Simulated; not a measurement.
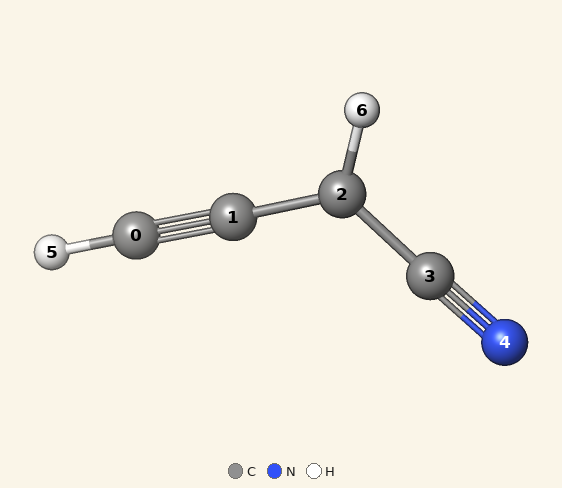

The picture shows the input geometry. Atoms are numbered from 0, in the order of the input.

Input:

```yaml
crystal:
  periodic: [false, false, false]
  atoms:
    - {symbol: C, position_ang: [-0.553022, -0.437856, 1.782217]}
    - {symbol: C, position_ang: [-0.017496, -0.222950, 0.713886]}
    - {symbol: C, position_ang: [0.609629, 0.012999, -0.487788]}
    - {symbol: C, position_ang: [-0.069136, 0.524024, -1.597073]}
    - {symbol: N, position_ang: [-0.609061, 0.946839, -2.530781]}
    - {symbol: H, position_ang: [-1.028925, -0.624023, 2.716515]}
    - {symbol: H, position_ang: [1.668011, -0.199034, -0.596975]}
basis:
  gaussian: {orbitals: "6-31G*"}
magnetization: {spin_polarized: true, initial_magnetization: 1}
hamiltonian: {xc: {name: r2SCAN}, dispersion: d3bj}
md: {timestep: 2 fs, n_steps: 20, ensemble: nve, temperature: 1000, initial_velocities: maxwell_boltzmann, seed: 806}
```

Command:

```sh
dft run in.yaml --threads 4 --pin off --events-out ev --progress --plain --max-ram 10444MiB
```

Result (its end):

```
mean field -5662.94389972 eV, -208.1093498336 hartree, gradient 2.3e-5 eV, S^2 0.794633; 0 other end points of the search recorded, 0 dependent functions left out
the calculation of the forces begins
reference -5662.94390550 eV, -208.1093500460 hartree; 17, 16 occupied and 62, 63 virtual orbitals, 908 factors
908 factors; their error is unknown
mean field -5662.94389972 eV, -208.1093498336 hartree, gradient 2.5e-5 eV, S^2 0.794633; 1 other end points of the search recorded, 0 dependent functions left out
the calculation of the forces begins
reference -5662.94390550 eV, -208.1093500460 hartree; 17, 16 occupied and 62, 63 virtual orbitals, 908 factors
md step    20: t =    40.00 fs  T =   525.3 K  F+E_penalty+E_count = -5662.97990054 eV  E_kin = 0.339528 eV  conserved = -5662.64037300 eV  (43 SCF iters, 3 dispersion substeps)
Total energy: -5662.97990632 eV, -208.1106730515 hartree
Atom 0 at    -0.427118    -0.529262     1.908469 Å, force     0.537291     0.765313    -2.206452 eV/Å
Atom 1 at    -0.093013    -0.120448     0.770766 Å, force    -0.283617    -0.883943     0.757234 eV/Å
Atom 2 at     0.462942     0.025296    -0.531222 Å, force     0.161723    -1.222122     4.226463 eV/Å
Atom 3 at    -0.101009     0.567158    -1.615799 Å, force    -0.154930     0.176329    -0.147843 eV/Å
Atom 4 at    -0.492636     0.939595    -2.637383 Å, force    -1.022447     1.026913    -2.222311 eV/Å
Atom 5 at    -0.836465    -1.000342     2.780843 Å, force     0.056828     0.256961    -0.005915 eV/Å
Atom 6 at     1.385005    -0.514777    -0.621441 Å, force     0.705151    -0.119450    -0.401176 eV/Å
Dipole moment:     0.217755    -0.377587     0.690728 e Å
```

The calculation finished and met its thresholds.

The run behind this (7 atoms in its input) needed 35 s of wall time on 4 threads of Arm Neoverse V1. The host was shared, so the time is rough. The program was a development build.
